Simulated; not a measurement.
# Simulated STM of Ni(100)-c(2x2)-Te, hollow site, part 2 of 3

Wanted: filled- and empty-state images of Ni(100)-c(2x2)-Te, hollow site.

Plane-wave DFT, PBE-D3(BJ), built-in PAW (the session's first sound run).

So far, work function, upper face (eV): step 2 (relaxing the slab) 4.12.

**3. Band densities for the images**

This step: plane-wave DFT, PBE-D3(BJ), built-in PAW; Tersoff-Hamann images.

In the Tersoff-Hamann model the current follows the density of the states between the Fermi level and the bias, at the tip's place. That density is a faint tail, so the mesh is dense, empty bands are added and converged tightly, and narrow windows give the spectrum.

Contents of input.yaml:

```yaml
crystal:
  lattice:
    - [3.52, 0.0, 0.0]
    - [0.0, 3.52, 0.0]
    - [0.0, 0.0, 24.2903173879]
  atoms:
    - { symbol: Ni, position: [0.0, 0.5, 0.3499336737], spin: 0.7 }
    - { symbol: Ni, position: [0.5, 0.0, 0.3499336737], spin: 0.7 }
    - { symbol: Ni, position: [0.0, 0.0, 0.4223905285], spin: 0.7 }
    - { symbol: Ni, position: [0.5, 0.5, 0.4223905285], spin: 0.7 }
    - { symbol: Ni, position: [0.0, 0.5, 0.4929899503], spin: 0.7 }
    - { symbol: Ni, position: [0.5, 0.0, 0.4939515492], spin: 0.7 }
    - { symbol: Ni, position: [0.0, 0.0, 0.5654842348], spin: 0.7 }
    - { symbol: Ni, position: [0.5, 0.5, 0.5654842348], spin: 0.7 }
    - { symbol: Te, position: [0.5, 0.0, 0.6390243009] }
magnetization:
  spin_polarized: true
kpoints:
  mp_grid: { grid: [18, 18, 1] }
hamiltonian:
  xc: pbe
  dispersion: d3bj
scf:
  occupations: { method: fermi_dirac, width: 0.05 }
  convergence: { dr2_threshold: 1.0e-09 }
  n_extra_bands: 20
efield:
  axis: 3
  dipole_correction: true
  ramp_position: 0.97
  ramp_width: 0.06
output:
  band_densities:
    - { e_range: [-0.3, 0] }
    - { e_range: [-1.0, 0] }
    - { e_range: [-2.0, 0] }
    - { e_range: [0, 0.3] }
    - { e_range: [0, 1.0] }
    - { e_range: [0, 2.0] }
    - { e_range: [-2.0, -1.8] }
    - { e_range: [-1.8, -1.6] }
    - { e_range: [-1.6, -1.4] }
    - { e_range: [-1.4, -1.2] }
    - { e_range: [-1.2, -1.0] }
    - { e_range: [-1.0, -0.8] }
    - { e_range: [-0.8, -0.6] }
    - { e_range: [-0.6, -0.4] }
    - { e_range: [-0.4, -0.2] }
    - { e_range: [-0.2, 0.0] }
    - { e_range: [0.0, 0.2] }
    - { e_range: [0.2, 0.4] }
    - { e_range: [0.4, 0.6] }
    - { e_range: [0.6, 0.8] }
    - { e_range: [0.8, 1.0] }
    - { e_range: [1.0, 1.2] }
    - { e_range: [1.2, 1.4] }
    - { e_range: [1.4, 1.6] }
    - { e_range: [1.6, 1.8] }
    - { e_range: [1.8, 2.0] }
  band_residual_tolerance: 0.0001
  dos: { projected: true, e_range: [-5, 4] }
  write_potential: true
  write_density: true
  volumetric_format: npy
```

The run is started by

```
$ dft run input.yaml --threads 4 --pin off --max-ram 12288MiB --backend cpu --events-out ev --progress --plain --runs-dir out
```

Numbers of over 12 decimals in the logs are rounded to 6 here.

The log of the run:

```text
[...]
Crystal: 9 atoms, lattice volume = 300.967 Å³
Basis set: ecut = 420 eV, 5885 PW (Γ)
Bands: 100, of which v1, the nominal top of the filled ones, is band 80 counted from 1 (79 counted from 0)
Symmetry: 8 space group operations
k-points: 55 of 324
[...]
Starting moments: Σ|m| = 5.6 μB on 8 of 9 sites
[...]
SCF iter   1: F=—  HF=-53691.185703 eV  |F-HF|=—  |Δ(HF+E_count)|=         —  Δρ=2.45e-2 (↑2.45e-2 ↓2.38e-2)  dr2=2.39e1  dr2_m=1.00e0  M=5.227 μB ∫|m|=5.548 μB  β_m=1.00  ethr=3.10e-3  p=0.000 e·Å  D=1.07e-6 V/Å  ΔV_dip=-0.00 eV  dr2_dipole=4.09e0  V_vac-E_F(+/−)=6.84/6.84 eV  ⟨swp⟩=9.9  Hψ=55195  notcnv=0  defer=432
[...]
SCF iter  19: F=-53699.522748 eV  HF=-53699.522748 eV  |F-HF|=5.97e-10  |Δ(HF+E_count)|=  5.82e-11  Δρ=1.95e-7 (↑6.48e-8 ↓1.95e-7)  dr2=3.83e-10  dr2_m=1.61e-11  M=4.674 μB ∫|m|=5.310 μB  ethr=1.00e-12  p=0.057 e·Å  D=3.41e-2 V/Å  ΔV_dip=-0.83 eV  dr2_dipole=8.74e-11  V_vac-E_F(+/−)=4.10/4.93 eV  ⟨swp⟩=16.0  Hψ=46828  notcnv=0
SCF 1 converged in 19 iterations: F = -53699.522748 eV  dr2 = 3.83e-10
[...]
solved again in the potential of the output density, not every published eigenvalue holds within its bar: in spin ↑, 454 eigenvalues moved, the lowest at band 6; the one that moved furthest (k=54, band 7), published at -99.716 eV, moved by 0.00017 eV, against a bar of 0.00013 eV; in spin ↓, 456 eigenvalues moved, the lowest at band 6; the one that moved furthest (k=54, band 6), published at -98.794 eV, moved by 0.000 [...]
[...]
SCF converged after 19 iterations
Magnetization: 4.6744 μB (82.3372 up, 77.6628 down)
Absolute magnetization: 5.3157 μB (∫|ρ↑−ρ↓|, with the PAW one-centre terms)
[...]
Per-site moments (μB) at R_I (Å): [(0.753257, 1.026719), (0.793469, 1.026719), (0.697597, 1.013644), (0.697597, 1.013644), (0.721910, 1.013644), (0.531843, 1.020192), (0.351120, 1.020192), (0.351120, 1.020192), (0.014185, 1.034422)]
Free energy (F): -53699.522748 eV
[...]
Internal energy: -53699.409166 eV  (E = F + TS)
E sigma→0 (E₀):  -53699.465957 eV
Entropy (-TS):   -0.113582 eV (-12.620 meV/atom)
Fermi energy:    3.581780 eV
Dipole field:    D = 0.034074 V/Å  (p = 0.056673 e·Å, saw-weighted, corrected)
Work function:   Φ+ = 4.0987 eV   Φ− = 4.9264 eV
[...]
--- Band table (eV; the first three rows and the last of 110) ---
  k-point 0 ↑: bands = [... 76 lower, 2.9832, 3.0290, 3.1130, 3.1152, 3.2731, 3.3683, 4.2225, 4.2225, ... 16 higher]
  k-point 1 ↑: bands = [... 76 lower, 3.0176, 3.0366, 3.0637, 3.0941, 3.2362, 3.3325, 4.0513, 4.2806, ... 16 higher]
  k-point 2 ↑: bands = [... 76 lower, 2.9756, 2.9838, 3.0362, 3.1547, 3.2503, 3.2794, 3.6865, 4.4160, ... 16 higher]
  k-point 54 ↓: bands = [... 76 lower, 3.5982, 3.6482, 3.7502, 3.7502, 3.8083, 4.1589, 4.3379, 4.3379, ... 16 higher]
--- Band densities, each state counted as filled ---
  window                                       electrons  max residual (eV)  cut levels
  e_range: [-0.3, 0]                 0.805556 + 3.104938             3.9e-6           0
  e_range: [-1, 0]                  8.731481 + 10.629630             3.9e-6           0
  e_range: [-2, 0]                 20.064815 + 21.080247             3.9e-6           0
  e_range: [0, 0.3]                  0.564815 + 4.049383             1.1e-5           0
  e_range: [0, 1]                    1.768519 + 5.907407             4.9e-5           0
  e_range: [0, 2]                    3.351852 + 7.700617             4.9e-5           0
  e_range: [-2, -1.8]                1.703704 + 1.290123             2.3e-6           0
  e_range: [-1.8, -1.6]              2.601852 + 2.580247             2.4e-6           0
  e_range: [-1.6, -1.4]              2.299383 + 2.364198             2.2e-6           0
  e_range: [-1.4, -1.2]              2.191358 + 2.074074             2.6e-6           0
  e_range: [-1.2, -1]                2.537037 + 2.141975             2.7e-6           0
  e_range: [-1, -0.8]                2.549383 + 2.157407             2.4e-6           0
  e_range: [-0.8, -0.6]              3.410494 + 1.981481             2.5e-6           0
  e_range: [-0.6, -0.4]              1.555556 + 2.311728             2.8e-6           0
  e_range: [-0.4, -0.2]              0.709877 + 2.305556             2.7e-6           0
  e_range: [-0.2, 0]                 0.506173 + 1.873457             3.9e-6           0
  e_range: [0, 0.2]                  0.453704 + 2.660494             6.7e-6           0
  e_range: [0.2, 0.4]                0.197531 + 1.753086             1.1e-5           0
  e_range: [0.4, 0.6]                0.339506 + 0.780864             2.2e-5           0
  e_range: [0.6, 0.8]                0.385802 + 0.361111             4.9e-5           0
  e_range: [0.8, 1]                  0.391975 + 0.351852             4.9e-5           0
  e_range: [1, 1.2]                  0.419753 + 0.549383             3.0e-5           0
  e_range: [1.2, 1.4]                0.237654 + 0.311728             3.9e-5           0
  e_range: [1.4, 1.6]                0.246914 + 0.432099             3.0e-5           0
  e_range: [1.6, 1.8]                0.370370 + 0.259259             2.8e-5           0
  e_range: [1.8, 2]                  0.308642 + 0.240741             3.2e-5           0
```

The job ended after 3.1 min (4 threads of Arm Neoverse V2, shared host; peak memory 3.3 GiB).

Numbers from this step:

```yaml
energy_at_zero_smearing: -53699.4660 eV
total_moment: 4.674 μB
work_function_upper_face: 4.099 eV
work_function_lower_face: 4.926 eV
dipole_along_the_normal: 0.05667 e·Å
decay_constant_at_minus_0p3_v: 1.154 Å⁻¹
decay_constant_at_minus_1_v: 1.174 Å⁻¹
decay_constant_at_minus_2_v: 1.209 Å⁻¹
decay_constant_at_plus_0p3_v: 1.084 Å⁻¹
decay_constant_at_plus_1_v: 1.049 Å⁻¹
decay_constant_at_plus_2_v: 0.9662 Å⁻¹
step_between_the_vacuum_levels: -0.8277 eV
```

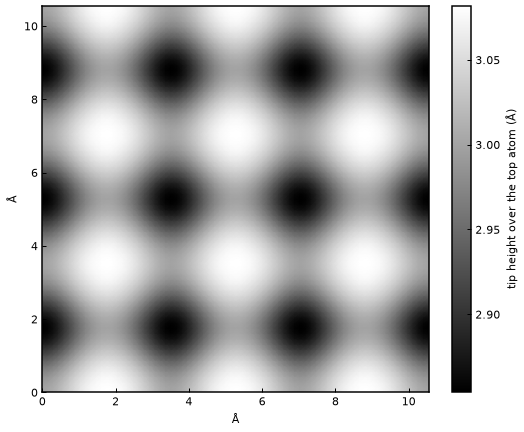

Tip height over the top atom over a1 and a2. Constant current at the density 8.504e-05 e/Å^3, sample bias +0.3 V. The cell is repeated, with its origin at the lower left corner.

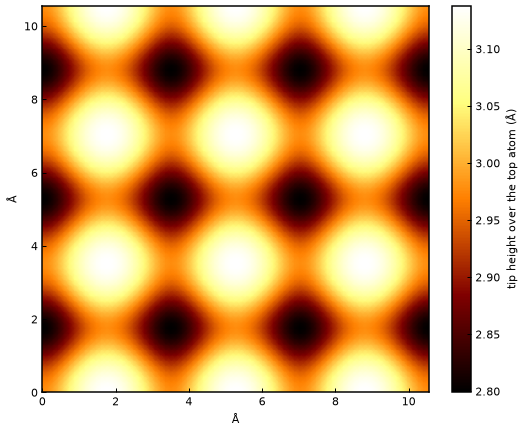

Tip height over the top atom over a1 and a2. Constant current at the density 1.554e-04 e/Å^3, sample bias -1 V, tip polarisation 0.4 along the up spin. The cell is repeated, with its origin at the lower left corner.

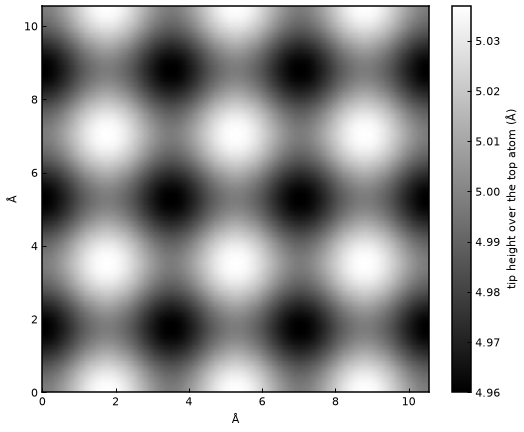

Tip height over the top atom over a1 and a2. Constant current at the density 1.292e-06 e/Å^3, sample bias -1 V. The cell is repeated, with its origin at the lower left corner.

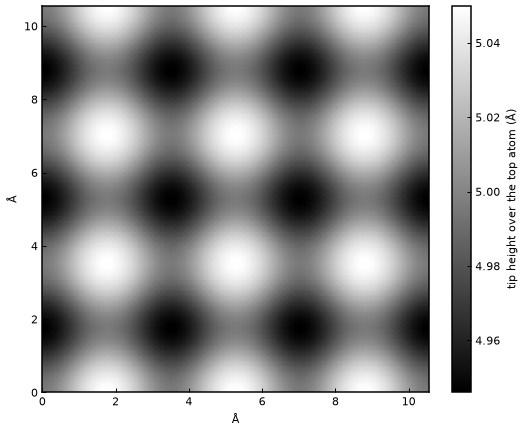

Tip height over the top atom over a1 and a2. Constant current at the density 2.085e-06 e/Å^3, sample bias -2 V, tip polarisation 0.4 along the up spin. The cell is repeated, with its origin at the lower left corner.

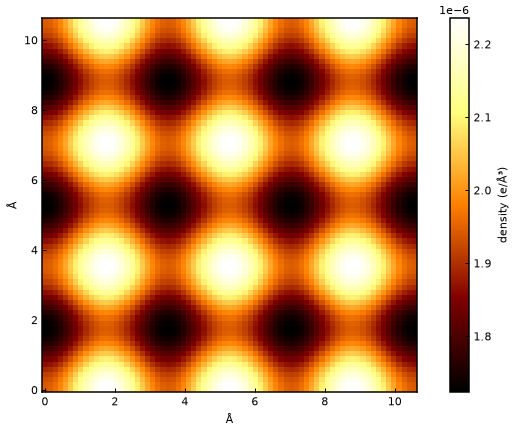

Density over a1 and a2. Constant height 5 Å over the top atom, sample bias -2 V. The cell is repeated, with its origin at the lower left corner.

Table of local density of states 4 A over the top atom by energy, zero at the Fermi level; values in e/(Å³ eV):

| energy (eV) | mean over the cell | over Te (atom 9) | over Ni (atom 7) |
| --- | --- | --- | --- |
| -1.90 | 5.5e-6 | 7.8e-6 | 5.2e-6 |
| -1.70 | 1.0e-5 | 1.5e-5 | 9.4e-6 |
| -1.50 | 5.7e-6 | 9.1e-6 | 5.2e-6 |
| -1.30 | 1.4e-5 | 2.1e-5 | 1.4e-5 |
| -1.10 | 7.5e-6 | 9.5e-6 | 7.3e-6 |
| -0.90 | 9.7e-6 | 1.3e-5 | 9.3e-6 |
| -0.70 | 9.4e-6 | 1.2e-5 | 9.2e-6 |
| -0.50 | 1.4e-5 | 1.6e-5 | 1.4e-5 |
| -0.30 | 2.0e-5 | 2.2e-5 | 2.0e-5 |
| -0.10 | 1.6e-5 | 1.9e-5 | 1.6e-5 |
| 0.10 | 3.4e-5 | 3.8e-5 | 3.4e-5 |
| 0.30 | 2.6e-5 | 2.8e-5 | 2.6e-5 |
| 0.50 | 4.3e-5 | 5.0e-5 | 4.2e-5 |
| 0.70 | 3.2e-5 | 3.7e-5 | 3.2e-5 |
| 0.90 | 4.3e-5 | 4.9e-5 | 4.3e-5 |
| 1.10 | 4.9e-5 | 6.0e-5 | 4.9e-5 |
| 1.30 | 4.0e-5 | 4.5e-5 | 3.9e-5 |
| 1.50 | 4.9e-5 | 5.6e-5 | 4.9e-5 |
| 1.70 | 8.7e-5 | 9.9e-5 | 8.6e-5 |
| 1.90 | 7.9e-5 | 9.0e-5 | 7.8e-5 |

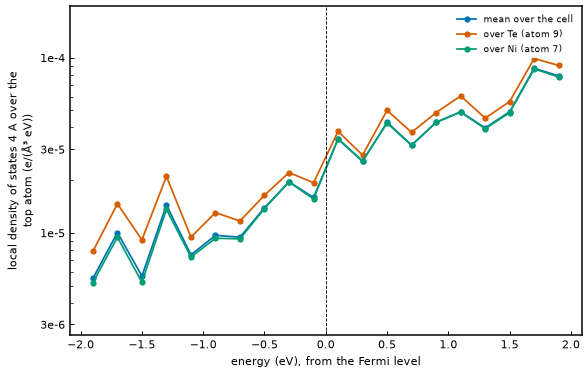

Local density of states 4 A over the top atom, plotted against energy.

Table of spin polarisation of the vacuum states at 4 A by energy, zero at the Fermi level:

| energy (eV) | mean over the cell | over Te (atom 9) | over Ni (atom 7) |
| --- | --- | --- | --- |
| -1.90 | 0.827 | 0.788 | 0.842 |
| -1.70 | 0.435 | 0.418 | 0.446 |
| -1.50 | -0.0754 | -0.114 | -0.0711 |
| -1.30 | -0.482 | -0.499 | -0.479 |
| -1.10 | -0.122 | -0.0777 | -0.129 |
| -0.90 | 0.0825 | 0.0484 | 0.0967 |
| -0.70 | 0.120 | 0.0775 | 0.126 |
| -0.50 | 0.193 | 0.158 | 0.198 |
| -0.30 | 0.423 | 0.371 | 0.432 |
| -0.10 | 0.229 | 0.351 | 0.214 |
| 0.10 | 0.0149 | 0.0385 | 0.00750 |
| 0.30 | -0.151 | -0.143 | -0.153 |
| 0.50 | -0.288 | -0.307 | -0.281 |
| 0.70 | 0.0968 | 0.175 | 0.0822 |
| 0.90 | 0.213 | 0.237 | 0.210 |
| 1.10 | -0.261 | -0.280 | -0.256 |
| 1.30 | -0.154 | -0.0890 | -0.170 |
| 1.50 | -0.436 | -0.447 | -0.439 |
| 1.70 | 0.653 | 0.636 | 0.658 |
| 1.90 | -0.128 | -0.101 | -0.134 |

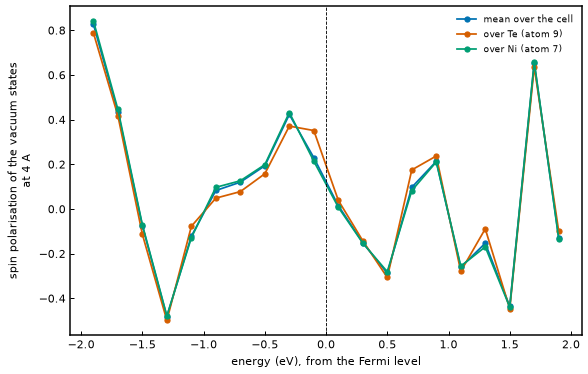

Spin polarisation of the vacuum states at 4 A against energy.

States from -0.3 to 0 eV. Planar mean of the window's density against height over the top atom:

| height over the top atom (Å) | planar mean of the window's density (e/Å³) |
| --- | --- |
| 1.50 | 0.00155 |
| 1.75 | 9.2e-4 |
| 2.00 | 5.3e-4 |
| 2.25 | 3.0e-4 |
| 2.50 | 1.7e-4 |
| 2.75 | 9.9e-5 |
| 3.00 | 5.7e-5 |
| 3.25 | 3.2e-5 |
| 3.50 | 1.8e-5 |
| 3.75 | 1.0e-5 |
| 4.00 | 5.7e-6 |
| 4.25 | 3.2e-6 |
| 4.50 | 1.8e-6 |
| 4.75 | 1.0e-6 |
| 5.00 | 5.6e-7 |
| 5.25 | 3.1e-7 |
| 5.50 | 1.7e-7 |
| 5.75 | 9.8e-8 |
| 6.00 | 5.5e-8 |
| 6.25 | 3.1e-8 |
| 6.50 | 1.7e-8 |
| 6.75 | 9.7e-9 |
| 7.00 | 5.5e-9 |

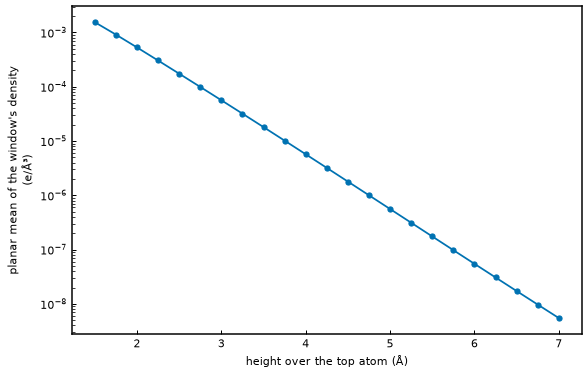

Planar mean of the window's density, plotted against height over the top atom.

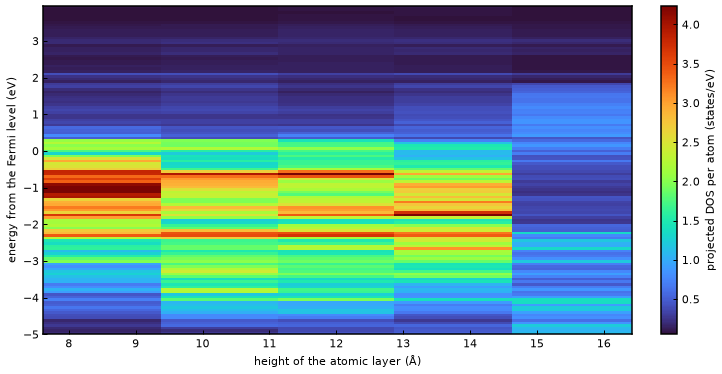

Projected DOS per atom over height of the atomic layer and energy from the Fermi level. Layers: Ni2 Ni2 Ni2 Ni2 Te from below.

Site moment by atom:

| atom | site moment (μB) |
| --- | --- |
| Ni1 | 0.753 |
| Ni2 | 0.793 |
| Ni3 | 0.698 |
| Ni4 | 0.698 |
| Ni5 | 0.722 |
| Ni6 | 0.532 |
| Ni7 | 0.351 |
| Ni8 | 0.351 |
| Te9 | 0.014 |

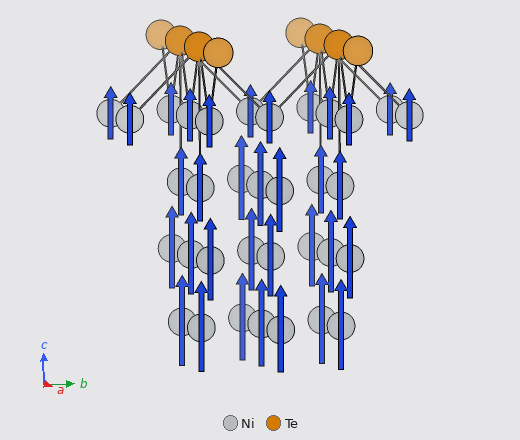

Site moment as arrows, the longest 0.793 μB. Up and down stand for the sign. Arrows give size and sign along the axis of quantisation, drawn up and down the page. Each arrow also spans its atom, so small moments look longer than they are. 2×1×1 cells are drawn. Some periodic images of atoms are drawn too.

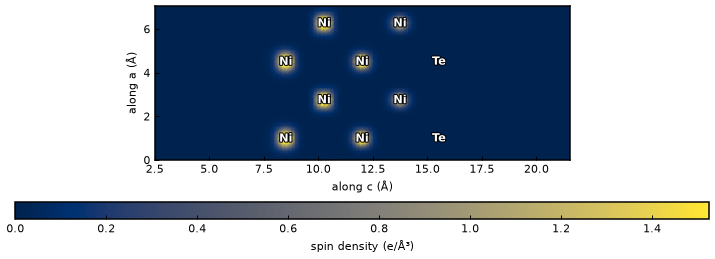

Spin density in the ca plane at fractional y = 0.000, with atoms of Ni and Te within 0.2 Å of it. The map starts off the cell's origin, so that atoms lie inside it. The far vacuum is left out of the map.

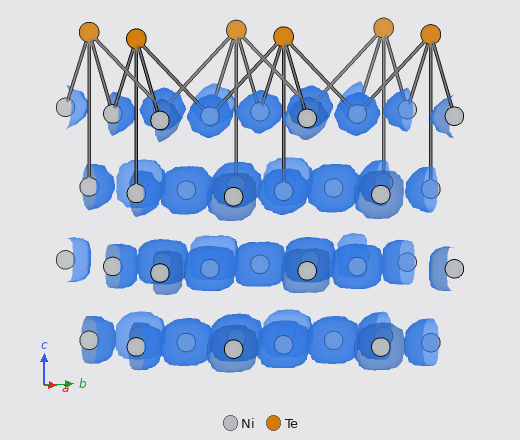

Surface of spin density = 0.21 e/Å³, which holds about 70 % of the integral of its size. 2×2×1 cells are drawn.

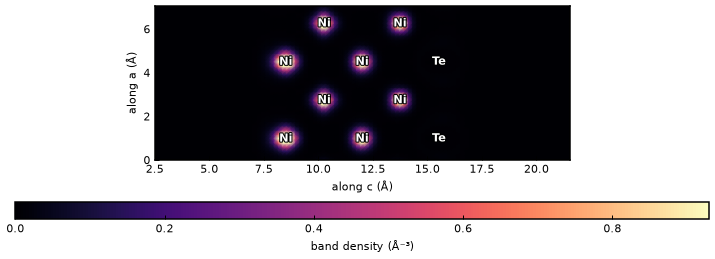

Band density in the ca plane at fractional y = 0.000, with atoms of Ni and Te within 0.2 Å of it. The map starts off the cell's origin, so that atoms lie inside it. The far vacuum is left out of the map.

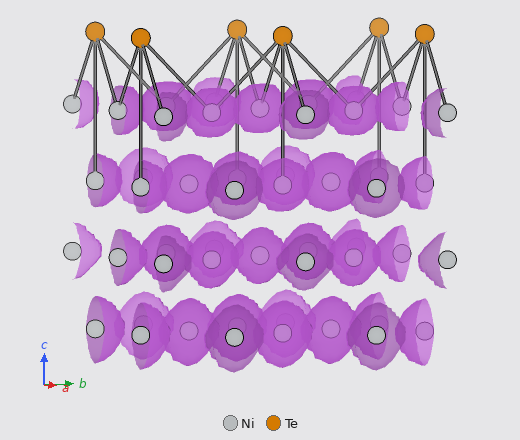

Surface of band density = 0.084 Å⁻³, which holds about 70 % of the integral of its size. 2×2×1 cells are drawn.

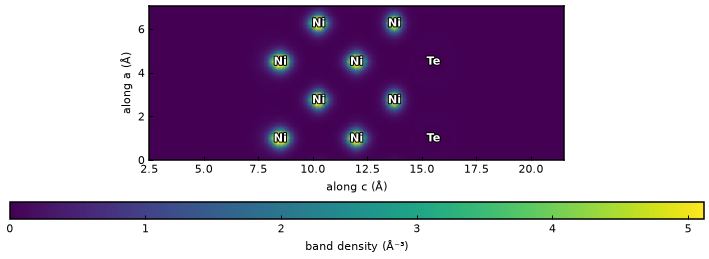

Band density in the ca plane at fractional y = 0.000, with atoms of Ni and Te within 0.2 Å of it. The map starts off the cell's origin, so that atoms lie inside it. The far vacuum is left out of the map.

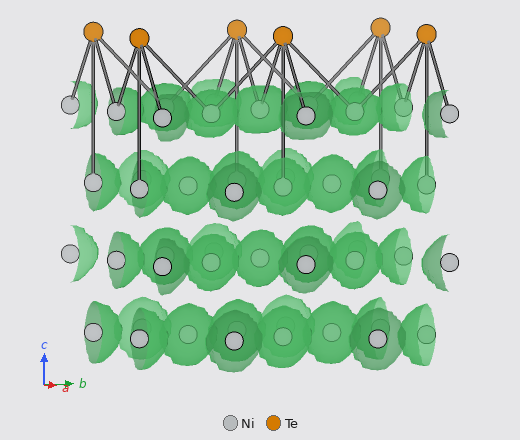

Surface of band density = 0.47 Å⁻³, which holds about 70 % of the integral of its size. 2×2×1 cells are drawn.

By hand: a state at energy E under a flat barrier decays with κ = 0.512 √(barrier in eV) Å⁻¹. For the window at +0.3 V the mean barrier is 4.10 − (+0.15) = 3.95 eV, so κ = 1.02 Å⁻¹ for states at the zone centre; the fit gives 1.08 Å⁻¹. It is larger, as for states with momentum along the surface, which decay faster.

Over the biases and setpoints the corrugation runs from 0.038 to 0.46 Å.

(Continued in part 3 of 3.)

[Logs are printed without paths, hosts, clocks, repeated set-up lines and the standing remarks that a program may print on its own settings, such as how far it seeks lower states.]

[Hosts, paths, dates, database ids (printed as entryN), source tags and the programs' standing remarks are cut or masked in the printed files.]
